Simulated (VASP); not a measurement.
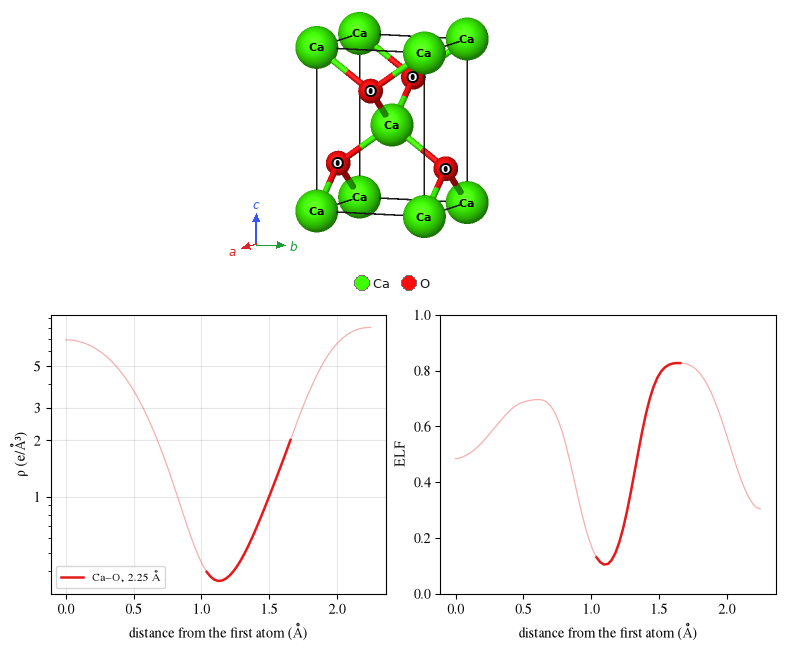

*CaO. Valence electron density and ELF along straight lines between neighbouring atoms. Thin, pale parts lie inside the atomic spheres. The structure is drawn too.*

Space group I-4m2; a generated structure, not necessarily the stable one; changed on purpose from its base cell (biaxial xy strain -0.8%); computed pressure about 4 GPa in this cell.

Method: VASP, VASP Kohn-Sham DFT of a periodic cell, PBE, VASP PAW PBE potentials, recommended.

Core electrons are frozen (PAW), and the valence fields are smoothed inside the atomic spheres.

What can be read from the curves?

Answer. Ca–O (2.25 Å): ρ at the midpoint is about 0.35 e/Å³; the ELF peaks at about 0.85 in the valence shell of O, 0.6 Å from its nucleus, and drops to about 0.10 between the two atoms: a closed-shell, largely ionic contact.

Run time: the PBE single point behind this (2 atoms in its input) took 42 s on one MPI rank of Intel Xeon 6975P-C (Granite Rapids). The command was `mpirun -np 1 vasp_std > vasp.out`. The host was shared, so the time is rough.
